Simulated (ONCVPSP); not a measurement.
# An ONCV potential for N, from input to tests

Do these settings give a usable potential? It is generated, then checked for transferability, scattering, ghosts and hardness.

Method: ONCVPSP 4.0.1.1 (patched build), LDA (Perdew-Wang 92), scalar-relativistic.

## 1. Settings

Typed settings, in words:

```json
{"element": "nitrogen (N, Z = 7)", "type": "optimised norm-conserving Vanderbilt (ONCV)", "frozen core": "[He]", "valence charge": "5", "reference configuration": "2s2 2p3", "partial waves": "2s: rc 0.70 bohr, ncon 4, nbas 7, qcut 11.5 1/bohr, 2 projectors, debl 0.3 Ha; 2p: rc 1.65 bohr, ncon 4, nbas 7, qcut 10.6 1/bohr, 3 projectors, debl 0.5 Ha", "local potential": "polynomial inside 0.55 bohr (lpopt 5, dvloc0 0 Ha)", "core correction": "Teter function, fcfact 3.5, rcfact 1.25"}
```

## 2. The generation run

N.dat

```
# ATOM AND REFERENCE CONFIGURATION
# atsym  z   nc   nv     iexc    psfile
  N 7.00    1    2  -001012      upf
#
#   n    l    f
    1    0    2.00
    2    0    2.00
    2    1    3.00
#
# PSEUDOPOTENTIAL AND OPTIMIZATION
# lmax
    1
#
#   l,   rc,      ep,       ncon, nbas, qcut
    0    0.70    0.00    4    7   11.50
    1    1.65    0.00    4    7   10.60
#
# LOCAL POTENTIAL
# lloc, lpopt,  rc(5),   dvloc0
    4    5    0.55    0.00
#
# VANDERBILT-KLEINMAN-BYLANDER PROJECTORs
# l, nproj, debl
    0    2    0.30
    1    3    0.50
#
# MODEL CORE CHARGE
# icmod, fcfact, rcfact
    3    3.50    1.25
#
# LOG DERIVATIVE ANALYSIS
# epsh1, epsh2, depsh
   -2.00    5.00    0.02
#
# OUTPUT GRID
# rlmax, drl
    6.00    0.01
#
# TEST CONFIGURATIONS
# ncnf
    4
# nvcnf
#   n    l    f
    2
    2    0    2.00
    2    1    2.00
#
    2
    2    0    2.00
    2    1    1.00
#
    2
    2    0    2.00
    2    1    0.00
#
    2
    2    0    1.00
    2    1    0.00
#
```

Started as:

```console
$ oncvpsp.x < N.dat > N.out
```

The output, N.out (without the consistency checks and plot data):

```text
ONCVPSP  (Optimized Norm-Conservinng Vanderbilt PSeudopotential)
scalar-relativistic version 4.0.1.1, modified

#   n    l    f        energy (Ha)
    1    0    2.00    -1.4020212E+01
    2    0    2.00    -6.7696345E-01
    2    1    3.00    -2.6603821E-01

Reference configufation results
  iterations    22
  all-electron total energy (Ha)   -5.40545669D+01

Begin loop to  construct optimized pseudo wave functions
and semi-local pseudopoentials for all angular momenta

WARNING wellstate: negative energy specified for n= 3 l=  0
WARNING scattering state with energy  0.25000000
WARNING will be used for the first projector

   Wellstate for l =  0  n =  3
     eigenvalue =   0.2500
     asymptotic potential =   0.7500
     half-point radius =  5.2414

Calculating optimized projector #   1

 for l=   0

    Fraction of norm inside rc  0.112722
    Optimizing pswf for qcut=  11.48 a_B^-1,  ecut=  65.93 Ha
    Residual kinetic energy error=  1.16D-03 Ha

    Energy error per electron        Cutoff
         Ha          eV             Ha
         0.01000     0.27211       19.31
         0.00100     0.02721       69.81
         0.00010     0.00272      235.35
         0.00001     0.00027      331.84

Calculating optimized projector #   2

 for l=   0

    Fraction of norm inside rc  0.022885
    Optimizing pswf for qcut=  11.48 a_B^-1,  ecut=  65.93 Ha
    Residual kinetic energy error=  1.20D-04 Ha

    Energy error per electron        Cutoff
         Ha          eV             Ha
         0.01000     0.27211       12.17
         0.00100     0.02721       23.96
         0.00010     0.00272      101.31
         0.00001     0.00027      343.81

   Wellstate for l =  1  n =  3
     eigenvalue =   0.2340
     asymptotic potential =   0.7340
     half-point radius =  6.6116

   Wellstate for l =  1  n =  4
     eigenvalue =   0.7340
     asymptotic potential =   1.2340
     half-point radius =  6.4115

Calculating optimized projector #   1

 for l=   1

    Fraction of norm inside rc  0.666591
    Optimizing pswf for qcut=  10.59 a_B^-1,  ecut=  56.06 Ha
    Residual kinetic energy error=  2.63D-09 Ha

    Energy error per electron        Cutoff
         Ha          eV             Ha
         0.01000     0.27211       20.24
         0.00100     0.02721       27.68
         0.00010     0.00272       33.83
         0.00001     0.00027       39.21

Calculating optimized projector #   2

 for l=   1

    Fraction of norm inside rc  0.103012
    Optimizing pswf for qcut=  10.59 a_B^-1,  ecut=  56.06 Ha
    Residual kinetic energy error=  2.07D-10 Ha

    Energy error per electron        Cutoff
         Ha          eV             Ha
         0.01000     0.27211       15.92
         0.00100     0.02721       24.55
         0.00010     0.00272       31.75
         0.00001     0.00027       37.86

Calculating optimized projector #   3

 for l=   1

    Fraction of norm inside rc  0.077866
    Optimizing pswf for qcut=  10.59 a_B^-1,  ecut=  56.06 Ha
    Residual kinetic energy error=  9.03D-10 Ha

    Energy error per electron        Cutoff
         Ha          eV             Ha
         0.01000     0.27211       17.11
         0.00100     0.02721       25.84
         0.00010     0.00272       33.18
         0.00001     0.00027       39.68

Construct Vanderbilt / Kleinmman-Bylander projectors

B matrix Hermiticity error, ll=   0
   1   2    2.4152E-05

  Orthonormal projector coefficients -6.0953E+01  9.1016E+00

B matrix Hermiticity error, ll=   1
   1   2    1.4010E-05
   1   3   -2.8007E-05
   2   3    7.0569E-06

  Orthonormal projector coefficients -1.5330E+00 -1.4921E+00  1.1897E+00

Model core correction analysis
  based on d2Exc/dn_idn_j

d2excae - all-electron derivatives

   -4.986399D-02   -4.359057D-02
   -4.359242D-02   -4.176149D-02

d2excps - pseudofunction derivatives with no core correction

   -5.115120D-02   -4.684584D-02
   -4.684709D-02   -4.483023D-02

rms 2nd derivative error    2.840061E-03

rmatch, rhocmatch    0.4608    5.5649

Teter function model core charge with specified parameters

d2excps - pseudofunction derivatives with core correction

   -5.016942D-02   -4.579606D-02
   -4.579745D-02   -4.359567D-02

rms 2nd derivative error    1.815477E-03

Pseudoatom total energy   -9.622470

Diagnostic tests using Vanderbilt-Kleinman-Bylander pseudopotentials
  1 or more projectors used as specified by nproj input data

   l    rcore       rmatch      e in        delta e   norm test  slope test

   0   0.7004018   0.7216675  -0.6769634   0.0000067   1.0000466   1.0000332
   0   0.7004018   0.7216675   0.2500000   0.0000639   1.0002246   1.0002246

   1   1.6575111   1.7078368  -0.2660382  -0.0000018   1.0000279   1.0000359
   1   1.6575111   1.7078368   0.2339618  -0.0000007   1.0000658   1.0000658
   1   1.6575111   1.7078368   0.7339618   0.0000006   1.0000899   1.0000899

 Testing for bound ghosts
   n   l    E NL Schr. Eq   E Basis Diag.   E Cutoff

       0                      -11.567387    377.88  WARNING - GHOST(-)
   1   0       -0.676957       -0.380893    377.88

   2   1       -0.266040       -0.262245    109.93

 Testing for highly-localized positive-energy ghosts
       l    <radius>/rc     E Basis Diag.   E Cutoff

Test configuration 0

   n   l     f        eae           eps        diff
   1   0  2.0000  -14.02021223
   2   0  2.0000   -0.67696345   -0.67695675    6.70D-06
   2   1  3.0000   -0.26603821   -0.26603998   -1.77D-06

    Total energies and differences
      AE_ref= -5.40545669D+01  AE_tst= -5.40545669D+01  dif=  0.00D+00
      PS_ref= -9.62247010D+00  PS_tst= -9.62247010D+00  dif= -8.88D-15
      PSP excitation error=  8.88D-15

Test configuration 1

   n   l     f        eae           eps        diff
   1   0  2.0000  -14.64322031
   2   0  2.0000   -1.18520382   -1.18496208    2.42D-04
   2   1  2.0000   -0.76502799   -0.76342720    1.60D-03

    Total energies and differences
      AE_ref= -5.40545669D+01  AE_tst= -5.35499663D+01  dif=  5.05D-01
      PS_ref= -9.62247010D+00  PS_tst= -9.11840260D+00  dif=  5.04D-01
      PSP excitation error=  5.33D-04

Test configuration 2

   n   l     f        eae           eps        diff
   1   0  2.0000  -15.45785262
   2   0  2.0000   -1.79689495   -1.79375402    3.14D-03
   2   1  1.0000   -1.38248897   -1.37431761    8.17D-03

    Total energies and differences
      AE_ref= -5.40545669D+01  AE_tst= -5.24852504D+01  dif=  1.57D+00
      PS_ref= -9.62247010D+00  PS_tst= -8.05794519D+00  dif=  1.56D+00
      PSP excitation error=  4.79D-03

Test configuration 3

   n   l     f        eae           eps        diff
   1   0  2.0000  -16.44732555
   2   0  2.0000   -2.49138995   -2.47898843    1.24D-02

    Total energies and differences
      AE_ref= -5.40545669D+01  AE_tst= -5.07517974D+01  dif=  3.30D+00
      PS_ref= -9.62247010D+00  PS_tst= -6.33988552D+00  dif=  3.28D+00
      PSP excitation error=  2.02D-02

Test configuration 4

psatom: WARNING lschvkbb convergence error n,l,iter=   2   1   4
ea(ii),et,emin,emax -2.901186E-01 -3.191305E-01 -3.191305E-01 -3.191305E-01
run_config: WARNING for fully non-local PS atom, stg. 1
 WARNING no output for configuration 5
```

Run time: 3.3 s. Hardware: 1 thread of Neoverse-N1, shared host.

The projector energies used in the s channel were -0.677, 0.250 Ha; the program set a typed value aside.

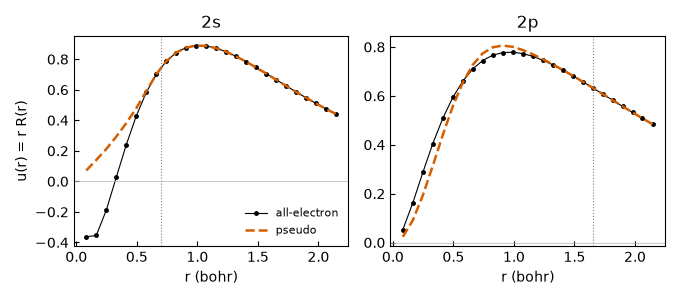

Bound waves of the atom and their pseudo partners (2s, 2p), with the matching radii dotted. The curves join 26 sampled radii.

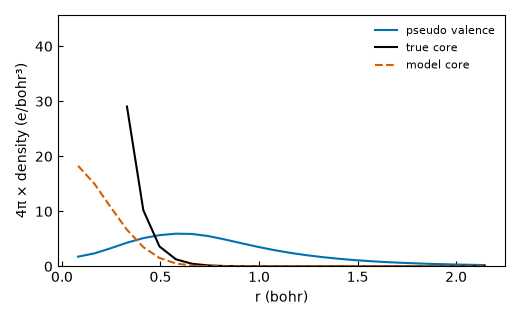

Valence density, true core and model core. The true core is left out near the nucleus, where the program caps it.

## 3. Transferability, from the output's test configurations

1 test gave no usable energy difference (2s1 2p0).

The tests as a table, with energies relative to 2s2 2p3.

```tsv
valence configuration	charge	ΔE all-electron (eV)	error AE − PS (meV)
2s2 2p2	+1	13.731	+15
2s2 2p1	+2	42.703	+130
2s2 2p0	+3	89.873	+550
```

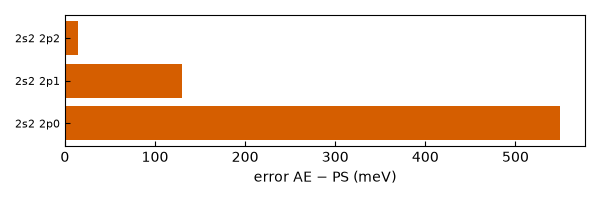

Error of the potential in each test configuration.

## 4. Does it scatter like the atom?

Taken from the files of the generation run. The phase is arctan(r·R′/R) of the radial function R, unwrapped, with energies in Ha. A pole is an energy at which the radial function vanishes at the test radius. The pseudo phase is shifted by a multiple of π to meet the all-electron one at the reference energy. Levels narrower than the energy grid can be missing from the poles. The last column is the largest difference on the grid between −0.5 and +0.5 Ha.

| channel | radius (bohr) | reference (Ha) | poles AE | poles PS | window around the reference with phases within 0.05 rad (Ha) | largest difference near zero (rad) |
| --- | --- | --- | --- | --- | --- | --- |
| s | 0.71 | -0.68 | none | none | the whole range | 0.000 |
| p | 1.68 | -0.27 | 0.43 | 0.43 | the whole range | 0.000 |

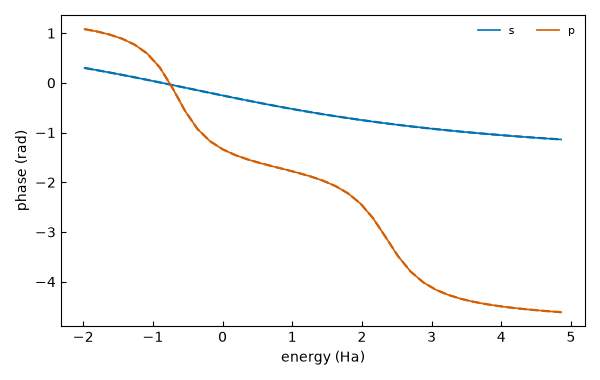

All-electron (solid) and pseudo (dashed) phases against energy.

## 5. Plane-wave cutoff and ghosts

Read off the output, the cutoffs (Ha) at which the residual kinetic energy of the hardest occupied pseudo-wave falls to 1 and 0.1 mHa per electron: 70 Ha and 235 Ha.

The program's own ghost test: GHOST(-) flagged for s at -314.8 eV; no localised positive-energy state flagged.

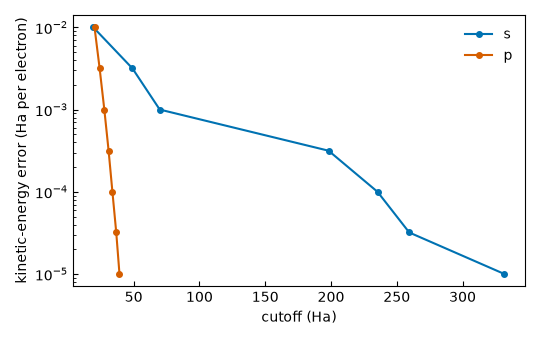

Convergence profile of the first projector's wave in each channel.

## 6. What came out

| quantity | value |
| --- | --- |
| cutoffs for 1 and 0.1 mHa per electron, occupied waves | 70 Ha and 235 Ha |
| bound ghosts | s at -314.76 eV |
| GHOST(+) flags | none at low energy |
| largest test error (AE − PS) | +550 meV, for 2s2 2p0 (1 test unsolved) |
| largest phase difference near zero energy, channels read | 0.000 rad |
| rms error of d²Exc/dn², without and with the model core | 2.84 and 1.82 mHa |
| projector energies reset by the program | s: -0.677, 0.250 Ha |

What this shows: A bound ghost (s) makes it unfit for use: electrons can fall into a state that the atom doesn't have. The worst unpolarised test, 2s2 2p0, is off by 550 meV on 89.9 eV; by total energies transferability rates as poor. That test lies far up in energy; among those under 40 eV, nearer to bonding, the largest error is 15 meV. Of the tests 1 gave no usable energy difference, which is a warning in itself. It counts as very hard, with 70 Ha needed at the looser tolerance. The tighter tolerance needs 235 Ha, and converged work needs a cutoff nearer that. At the looser tolerance the 2s wave is the slowest; 2p needs 28 Ha. Near zero energy the phases of the channels with partial waves agree within 0.001 rad. These are tests on the free atom; a crystal test is still owed.
